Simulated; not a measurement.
# C2H8AlCl: the cost of one run

Program: an electronic-structure code. Level of theory: RKS B3LYP-D4/6-31G*. These are calculated values, not measurements.

## (1) The structure to begin with

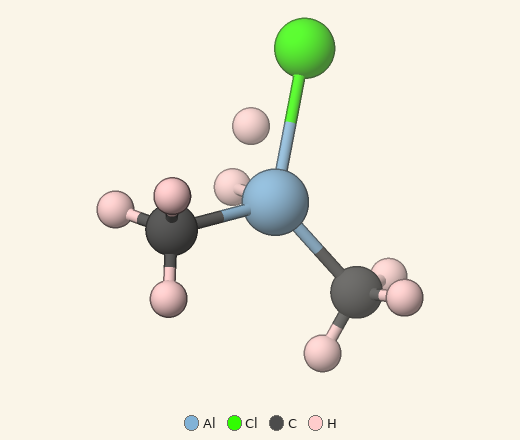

Start, viewed from a chosen angle; aluminium light blue, chlorine green, carbon dark grey, hydrogen pink.

Coordinates:

```xyz
12

Al    0.0000    0.0000    0.0000
Cl    0.0000    0.0000    2.5800
C     1.7060    0.0000   -0.9850
H     2.0356   -1.0462   -1.1552
H     1.5695    0.5080   -1.9624
H     2.4756    0.5381   -0.3932
C    -1.7060    0.0000   -0.9850
H    -2.2662   -0.9305   -0.7558
H    -2.3102    0.8797   -0.6796
H    -1.5043    0.0508   -2.0753
H     0.0834    1.7631    0.5865
H     0.0710    1.5020    1.5585
```

## (2) Pulling towards end A

Springs on the bonds that form and break draw the guess towards this end; the thresholds are loose.

input.yaml reads:

```yaml
crystal:
  periodic: [false, false, false]
  atoms:
    - { symbol: Al, position_ang: [0.0, 0.0, 0.0] }
    - { symbol: Cl, position_ang: [0.0, 0.0, 2.58] }
    - { symbol: C, position_ang: [1.706, 0.0, -0.985] }
    - { symbol: H, position_ang: [2.0356, -1.0462, -1.1552] }
    - { symbol: H, position_ang: [1.5695, 0.508, -1.9624] }
    - { symbol: H, position_ang: [2.4756, 0.5381, -0.3932] }
    - { symbol: C, position_ang: [-1.706, 0.0, -0.985] }
    - { symbol: H, position_ang: [-2.2662, -0.9305, -0.7558] }
    - { symbol: H, position_ang: [-2.3102, 0.8797, -0.6796] }
    - { symbol: H, position_ang: [-1.5043, 0.0508, -2.0753] }
    - { symbol: H, position_ang: [0.0834, 1.7631, 0.5865] }
    - { symbol: H, position_ang: [0.071, 1.502, 1.5585] }
basis:
  gaussian: { orbitals: "6-31G*" }
hamiltonian:
  xc: b3lyp
  dispersion: d4
relax:
  f_tol: 0.15
  max_steps: 25
  restrain:
    - { distance: [0, 10], at: 2.76, k: 30.0 }
    - { distance: [11, 1], at: 2.57, k: 30.0 }
    - { distance: [0, 1], at: 2.23, k: 30.0 }
    - { distance: [11, 10], at: 0.66, k: 30.0 }
```

Started as:

```sh
> dft run input.yaml --threads 2 --pin off --max-ram 3072MiB --backend cpu --events-out ev --progress --plain --runs-dir out
```

**Question.** How long does this run take on 2 threads of Intel Xeon at 2.50GHz (Skylake/Cascade Lake), shared host, and how much memory does it need?

About 69 s, with a peak of 0.18 GiB.
